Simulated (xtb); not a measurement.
## Geometry relaxation of CH9B2GeN (part 3 of 4)

Continued. System: CH9B2GeN. Method: GFN2-xTB (xtb 6.7.1). The geometry comes from this level: GFN2-xTB.

Geometry of the input (Å):
```
B  -1.0372  1.8202  1.2867
Ge -1.2502  0.3632  -0.0831
N  0.2873  -0.6871  -0.2675
B  0.4124  -2.0017  0.1478
C  1.4006  0.0590  -0.8246
H  0.0080  2.1084  1.7168
H  -1.9686  2.4059  1.6716
H  -2.3571  -0.6319  0.1270
H  -1.4810  0.8723  -1.4983
H  1.4388  -2.5617  0.0358
H  -0.5274  -2.5317  0.6092
H  1.1404  0.4463  -1.8157
H  1.6542  0.9147  -0.1889
H  2.2797  -0.5758  -0.9169
```

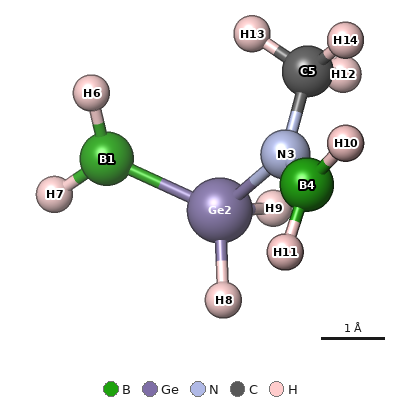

**Figure 1.** The geometry at step 1 of the log (ball-and-stick view, seen at a tilt; atoms are numbered from 1 in the order of the input).

**The program's output, continued**
```
           -------------------------------------------------
          |                Numerical Hessian                |
           -------------------------------------------------
step length          :   0.00500
SCC accuracy         :   0.30000
Hessian scale factor :   1.00000
frozen atoms in %    :   0.00000    0
RMS gradient         :   0.00004
estimated CPU  time      0.01 min

writing file <hessian>.

 projected vibrational frequencies (cm⁻¹)
eigval :       -0.00    -0.00    -0.00     0.00     0.00     0.00
eigval :       49.62    89.15   115.00   128.50   248.96   286.99
eigval :      320.10   320.62   475.97   528.67   548.53   621.81
eigval :      636.08   714.27   744.77   834.36   851.29   894.97
eigval :     1007.73  1107.19  1136.66  1158.39  1182.52  1394.73
eigval :     1431.58  1481.59  1489.05  1858.17  1992.01  2579.70
eigval :     2603.07  2664.45  2708.93  2899.57  2923.76  3013.27
           -------------------------------------------------
          |                Property Printout                |
           -------------------------------------------------

    * Orbital Energies and Occupations

         #    Occupation            Energy/Eh            Energy/eV
      -------------------------------------------------------------
         1        2.0000           -0.6359200             -17.3043
         2        2.0000           -0.6128423             -16.6763
         3        2.0000           -0.5543568             -15.0848
         4        2.0000           -0.5216854             -14.1958
         5        2.0000           -0.5072445             -13.8028
         6        2.0000           -0.4985085             -13.5651
         7        2.0000           -0.4866715             -13.2430
         8        2.0000           -0.4647694             -12.6470
         9        2.0000           -0.4494587             -12.2304
        10        2.0000           -0.4334358             -11.7944
        11        2.0000           -0.4227533             -11.5037
        12        2.0000           -0.4124366             -11.2230
        13        2.0000           -0.3900431             -10.6136
        14        2.0000           -0.3767068             -10.2507 (HOMO)
        15                         -0.3100604              -8.4372 (LUMO)
        16                         -0.1710148              -4.6536
        17                         -0.1310228              -3.5653
        18                         -0.0621771              -1.6919
        19                         -0.0360768              -0.9817
        20                          0.0161779               0.4402
        21                          0.0641244               1.7449
        22                          0.0986114               2.6834
        23                          0.1163962               3.1673
        24                          0.2070544               5.6342
        25                          0.2145893               5.8393
       ...                                ...                  ...
        34                          1.1275452              30.6821
      -------------------------------------------------------------
                  HL-Gap            0.0666464 Eh            1.8135 eV
             Fermi-level           -0.3433836 Eh           -9.3439 eV

     #   Z          covCN         q      C6AA      α(0)
     1   5 B        2.835     0.241    17.677     7.022
     2  32 Ge       3.766     0.110   169.503    23.369
     3   7 N        2.576    -0.232    26.094     7.586
     4   5 B        2.759     0.238    17.793     7.058
     5   6 C        3.765    -0.027    21.099     6.547
     6   1 H        0.940    -0.069     4.582     3.347
     7   1 H        0.940    -0.071     4.637     3.366
     8   1 H        0.937    -0.008     3.199     2.797
     9   1 H        0.933    -0.028     3.590     2.963
    10   1 H        0.937    -0.132     6.833     4.087
    11   1 H        0.938    -0.129     6.689     4.044
    12   1 H        0.924     0.033     2.540     2.492
    13   1 H        0.924     0.029     2.598     2.521
    14   1 H        0.925     0.045     2.387     2.416

 Mol. C6AA /au·bohr⁶  :       2392.289031
 Mol. C8AA /au·bohr⁸  :      83011.832948
 Mol. α(0) /au        :         79.613542

Wiberg/Mayer (AO) data.
largest (>0.10) Wiberg bond orders for each atom

 ---------------------------------------------------------------------------
     #   Z sym  total        # sym  WBO       # sym  WBO       # sym  WBO
 ---------------------------------------------------------------------------
     1   5 B    3.048 --     7 H    0.988     6 H    0.984     2 Ge   0.835
     2  32 Ge   3.526 --     3 N    0.915     8 H    0.848     9 H    0.840
                             1 B    0.835
     3   7 N    3.500 --     4 B    1.426     5 C    1.023     2 Ge   0.915
     4   5 B    3.420 --     3 N    1.426    10 H    0.962    11 H    0.957
     5   6 C    3.987 --     3 N    1.023    14 H    0.980    12 H    0.974
                            13 H    0.972
     6   1 H    0.995 --     1 B    0.984
     7   1 H    0.995 --     1 B    0.988
     8   1 H    1.000 --     2 Ge   0.848
     9   1 H    0.999 --     2 Ge   0.840
    10   1 H    0.982 --     4 B    0.962
    11   1 H    0.983 --     4 B    0.957
    12   1 H    0.999 --     5 C    0.974
    13   1 H    0.999 --     5 C    0.972
    14   1 H    0.998 --     5 C    0.980
 ---------------------------------------------------------------------------

Topologies differ in total number of bonds
Writing topology from bond orders to xtbtopo.mol

molecular dipole:
                 x           y           z       tot (Debye)
 q only:       -0.244       0.953       0.056
   full:        0.052       1.096       0.227       2.847
molecular quadrupole (traceless):
                xx          xy          yy          xz          yz          zz
 q only:        1.522       0.090      -2.704      -1.128       0.879       1.182
  q+dip:        1.721       0.140      -3.319      -1.981       1.290       1.598
   full:        0.468       0.011      -3.024      -2.069       0.699       2.555

           -------------------------------------------------
          |                Geometry Summary                 |
           -------------------------------------------------

      molecular mass/u    :      129.3385121
   center of mass at/Å    :       -0.5912072       0.1272410      -0.0380028
  moments of inertia/u·Å² :        0.9377987E+02   0.2267204E+03   0.2580916E+03
rotational constants/cm⁻¹ :        0.1797575E+00   0.7435428E-01   0.6531647E-01

 * 13 selected distances

     #   Z          #   Z                                           value/Å
     1   5 B        2  32 Ge                                      2.0109576 (max)
     2  32 Ge       3   7 N                                       1.8715804
     3   7 N        4   5 B                                       1.3843705
     3   7 N        5   6 C                                       1.4510381
     1   5 B        6   1 H                                       1.1665951
     1   5 B        7   1 H                                       1.1656342
     2  32 Ge       8   1 H                                       1.5035468
     2  32 Ge       9   1 H                                       1.5209603
     4   5 B       10   1 H                                       1.1745006
     4   5 B       11   1 H                                       1.1737296
     5   6 C       12   1 H                                       1.0955077
     5   6 C       13   1 H                                       1.0959760
     5   6 C       14   1 H                                       1.0883501 (min)

 * 7 distinct bonds (by element types)

   Z      Z             #   av. dist./Å        max./Å        min./Å
   1 H    5 B           4     1.1701149     1.1745006     1.1656342
   1 H    6 C           3     1.0932779     1.0959760     1.0883501
   5 B    7 N           1     1.3843705     1.3843705     1.3843705
   6 C    7 N           1     1.4510381     1.4510381     1.4510381
   1 H   32 Ge          2     1.5122535     1.5209603     1.5035468
   5 B   32 Ge          1     2.0109576     2.0109576     2.0109576
   7 N   32 Ge          1     1.8715804     1.8715804     1.8715804

           -------------------------------------------------
          |               Frequency Printout                |
           -------------------------------------------------
 projected vibrational frequencies (cm⁻¹)
eigval :       -0.00    -0.00    -0.00     0.00     0.00     0.00
eigval :       49.62    89.15   115.00   128.50   248.96   286.99
eigval :      320.10   320.62   475.97   528.67   548.53   621.81
eigval :      636.08   714.27   744.77   834.36   851.29   894.97
eigval :     1007.73  1107.19  1136.66  1158.39  1182.52  1394.73
eigval :     1431.58  1481.59  1489.05  1858.17  1992.01  2579.70
eigval :     2603.07  2664.45  2708.93  2899.57  2923.76  3013.27
 reduced masses (amu)
   1:  9.61   2: 27.14   3: 26.06   4: 52.40   5: 45.57   6: 23.33   7: 11.38   8:  2.69
Molecule has no symmetry elements
It seems to be the C1 point group
   9:  3.36  10: 13.61  11: 12.53  12: 12.25  13: 14.03  14: 16.96  15:  1.90  16: 13.38
  17: 19.87  18:  3.78  19:  3.29  20:  3.78  21:  3.65  22:  1.90  23:  3.69  24:  5.04
  25:  7.36  26:  3.84  27:  7.01  28:  2.15  29:  3.19  30:  7.34  31:  6.31  32:  1.56
  33:  2.09  34:  1.79  35:  1.96  36:  1.41  37:  2.14  38:  1.44  39:  2.12  40:  1.92
  41:  1.49  42:  1.68
 IR intensities (km·mol⁻¹)
   1:  0.09   2:  0.41   3:  1.52   4:  0.08   5:  0.61   6:  1.32   7:  0.78   8:  0.92
   9:  0.36  10:  0.23  11:  0.54  12: 15.24  13: 28.50  14: 12.22  15:  1.08  16: 17.66
  17:  7.70  18: 36.72  19: 16.48  20:155.81  21: 59.90  22:119.89  23:168.29  24: 16.13
  25: 48.65  26:  0.95  27: 21.71  28: 32.36  29: 22.64  30:101.75  31: 98.15  32:  5.88
  33: 13.15  34:428.96  35:411.66  36:177.71  37:222.59  38: 55.89  39: 92.89  40: 54.87
  41: 43.32  42: 36.52
 Raman intensities (Ä⁴*amu⁻¹)
   1:  0.00   2:  0.00   3:  0.00   4:  0.00   5:  0.00   6:  0.00   7:  0.00   8:  0.00
   9:  0.00  10:  0.00  11:  0.00  12:  0.00  13:  0.00  14:  0.00  15:  0.00  16:  0.00
  17:  0.00  18:  0.00  19:  0.00  20:  0.00  21:  0.00  22:  0.00  23:  0.00  24:  0.00
  25:  0.00  26:  0.00  27:  0.00  28:  0.00  29:  0.00  30:  0.00  31:  0.00  32:  0.00
  33:  0.00  34:  0.00  35:  0.00  36:  0.00  37:  0.00  38:  0.00  39:  0.00  40:  0.00
  41:  0.00  42:  0.00
 output can be read by thermo (or use thermo option).
 writing <g98.out> molden fake output.
 recommended (thermochemical) frequency scaling factor: 1.0
           -------------------------------------------------
          |             Thermodynamic Functions             |
           -------------------------------------------------

c1  symmetry found (for desy threshold:  0.10E+00) used in thermo

          ...................................................
          :                      SETUP                      :
          :.................................................:
          :  # frequencies                          36      :
          :  # imaginary freq.                       0      :
          :  linear?                             false      :
          :  only rotor calc.                    false      :
          :  symmetry                               c1      :
          :  rotational number                       1      :
          :  scaling factor                  1.0000000      :
          :  rotor cutoff                   50.0000000 cm⁻¹ :
          :  imag. cutoff                  -20.0000000 cm⁻¹ :
          :.................................................:

    mode    ω/cm⁻¹     T·S(HO)/kcal·mol⁻¹    T·S(FR)/kcal·mol⁻¹   T·S(vib)
   ------------------------------------------------------------------------
       1     49.62    -1.44074 ( 49.25%)    -1.05826 ( 50.75%)    -1.24662
       2     89.15    -1.09680 ( 91.00%)    -0.88495 (  9.00%)    -1.07772
       3    115.00    -0.94890 ( 96.55%)    -0.80957 (  3.45%)    -0.94410
       4    128.50    -0.88502 ( 97.76%)    -0.77672 (  2.24%)    -0.88259
       5    248.96    -0.51815 ( 99.84%)    -0.58089 (  0.16%)    -0.51826
       6    286.99    -0.44473 ( 99.91%)    -0.53880 (  0.09%)    -0.44482
   ------------------------------------------------------------------------

   temp. (K)  partition function   enthalpy   heat capacity  entropy
                                   cal/mol     cal/K/mol   cal/K/mol   J/K/mol
 298.15  VIB   345.                 3864.472     24.423     23.836
         ROT  0.179E+06              888.752      2.981     27.017
         INT  0.617E+08             4753.224     27.404     50.853
         TR   0.142E+28             1481.254      4.968     40.466
         TOT                        6234.4780    32.3718    91.3191   382.0790

       T/K    H(0)-H(T)+PV         H(T)/Eh          T*S/Eh         G(T)/Eh
   ------------------------------------------------------------------------
    298.15    0.993527E-02    0.107992E+00    0.433886E-01    0.646036E-01
   ------------------------------------------------------------------------

         :::::::::::::::::::::::::::::::::::::::::::::::::::::
         ::                  THERMODYNAMIC                  ::
         :::::::::::::::::::::::::::::::::::::::::::::::::::::
         :: total free energy         -13.983916783990 Eh   ::
         ::.................................................::
         :: total energy              -14.048520410028 Eh   ::
         :: zero point energy           0.098056990476 Eh   ::
         :: G(RRHO) w/o ZPVE           -0.033453364439 Eh   ::
         :: G(RRHO) contrib.            0.064603626037 Eh   ::
         :::::::::::::::::::::::::::::::::::::::::::::::::::::

optimized geometry written to: xtbopt.xyz

           -------------------------------------------------
          | TOTAL ENERGY              -14.048520410028 Eh   |
          | TOTAL ENTHALPY            -13.940528146406 Eh   |
          | TOTAL FREE ENERGY         -13.983916783990 Eh   |
          | GRADIENT NORM               0.000037015235 Eh/α |
          | HOMO-LUMO GAP               1.813540631514 eV   |
           -------------------------------------------------

------------------------------------------------------------------------
------------------------------------------------------------------------
 total:
 *  cpu-time:     0 d,  0 h,  0 min,  0.458 sec
 * ratio c/w:     1.000 speedup
 SCF:
 *  cpu-time:     0 d,  0 h,  0 min,  0.007 sec
 * ratio c/w:     1.000 speedup
 ANC optimizer:
 *  cpu-time:     0 d,  0 h,  0 min,  0.056 sec
 * ratio c/w:     1.000 speedup
 analytical hessian:
 *  cpu-time:     0 d,  0 h,  0 min,  0.387 sec
 * ratio c/w:     1.000 speedup
```

**File vibspectrum**
```
$vibrational spectrum
#  mode     symmetry     wave number   IR intensity    selection rules
#                         cm**(-1)      (km*mol⁻¹)        IR
     1                      -0.00         0.00000          -
     2                      -0.00         0.00000          -
     3                      -0.00         0.00000          -
     4                       0.00         0.00000          -
     5                       0.00         0.00000          -
     6                       0.00         0.00000          -
     7        a             49.62         0.78279         YES
     8        a             89.15         0.92149         YES
     9        a            115.00         0.35591         YES
    10        a            128.50         0.22964         YES
    11        a            248.96         0.53723         YES
    12        a            286.99        15.24018         YES
    13        a            320.10        28.49846         YES
    14        a            320.62        12.21614         YES
    15        a            475.97         1.08318         YES
    16        a            528.67        17.66057         YES
    17        a            548.53         7.70120         YES
    18        a            621.81        36.72423         YES
    19        a            636.08        16.48289         YES
    20        a            714.27       155.81456         YES
    21        a            744.77        59.89661         YES
    22        a            834.36       119.88845         YES
    23        a            851.29       168.29226         YES
    24        a            894.97        16.12500         YES
    25        a           1007.73        48.65080         YES
    26        a           1107.19         0.94653         YES
    27        a           1136.66        21.70543         YES
    28        a           1158.39        32.35762         YES
    29        a           1182.52        22.64007         YES
    30        a           1394.73       101.75135         YES
    31        a           1431.58        98.14860         YES
    32        a           1481.59         5.87711         YES
    33        a           1489.05        13.14987         YES
    34        a           1858.17       428.95671         YES
    35        a           1992.01       411.66344         YES
    36        a           2579.70       177.70665         YES
    37        a           2603.07       222.58931         YES
    38        a           2664.45        55.89194         YES
    39        a           2708.93        92.89048         YES
    40        a           2899.57        54.86773         YES
    41        a           2923.76        43.32297         YES
    42        a           3013.27        36.51628         YES
$end
```

**File xtbopt.xyz**
```
14
 energy: -14.048520410032 gnorm: 0.000036931025 xtb: 6.7.1
B           -1.03683860833995        1.81014000655938        1.29661097370570
Ge          -1.24914021254439        0.37045434128375       -0.09125890180507
N            0.28746408996953       -0.68340356687873       -0.26744977897770
B            0.41298209889060       -1.99097139556081        0.16957771702445
C            1.39747437381988        0.05284886157451       -0.84305450152393
H            0.01084931129953        2.09989241939875        1.72009351314623
H           -1.96876493980244        2.38021786156676        1.70309262765316
H           -2.36147674943335       -0.62274706620419        0.10086316556124
H           -1.46656037372652        0.88938038267369       -1.50432789520476
H            1.43928847950997       -2.55264554281526        0.06628755536438
H           -0.52648279226294       -2.51268050141194        0.64166486625656
H            1.15607349764017        0.36800702803486       -1.86410196923704
H            1.61103905043460        0.95499453424376       -0.25851500903404
H            2.29409277449294       -0.56349736246447       -0.86948236291171
```

**Standard error**
```
normal termination of xtb
```

**Trajectory as extended XYZ (Å, eV, eV/Å), 11 frames, from step=0 to step=10**
```
14
Properties=species:S:1:pos:R:3 step=0 energy=-382.27929
B    -1.0372    1.8202    1.2867
Ge   -1.2502    0.3632   -0.0831
N     0.2873   -0.6871   -0.2675
B     0.4124   -2.0017    0.1478
C     1.4006    0.0590   -0.8246
H     0.0080    2.1084    1.7168
H    -1.9686    2.4059    1.6716
H    -2.3571   -0.6319    0.1270
H    -1.4810    0.8723   -1.4983
H     1.4388   -2.5617    0.0358
H    -0.5274   -2.5317    0.6092
H     1.1404    0.4463   -1.8157
H     1.6542    0.9147   -0.1889
H     2.2797   -0.5758   -0.9169
14
Properties=species:S:1:pos:R:3 step=1 energy=-382.27931
B    -1.0372    1.8216    1.2856
Ge   -1.2494    0.3640   -0.0836
N     0.2875   -0.6872   -0.2684
B     0.4126   -2.0015    0.1487
C     1.4008    0.0586   -0.8255
H     0.0078    2.1077    1.7180
H    -1.9688    2.4048    1.6739
H    -2.3566   -0.6314    0.1252
H    -1.4829    0.8722   -1.4981
H     1.4388   -2.5617    0.0368
H    -0.5273   -2.5309    0.6110
H     1.1417    0.4437   -1.8179
H     1.6525    0.9158   -0.1909
H     2.2805   -0.5759   -0.9146
14
Properties=species:S:1:pos:R:3 step=2 energy=-382.27930
B    -1.0377    1.8183    1.2895
Ge   -1.2486    0.3653   -0.0850
N     0.2876   -0.6869   -0.2701
B     0.4126   -2.0006    0.1502
C     1.4010    0.0579   -0.8274
H     0.0081    2.1082    1.7177
H    -1.9686    2.4041    1.6756
H    -2.3560   -0.6308    0.1223
H    -1.4850    0.8735   -1.4982
H     1.4386   -2.5612    0.0390
H    -0.5274   -2.5288    0.6145
H     1.1446    0.4377   -1.8229
H     1.6485    0.9189   -0.1958
H     2.2823   -0.5756   -0.9094
```

Hardware: one thread of Intel Xeon Platinum 8488C (Sapphire Rapids). The host was shared with other jobs.
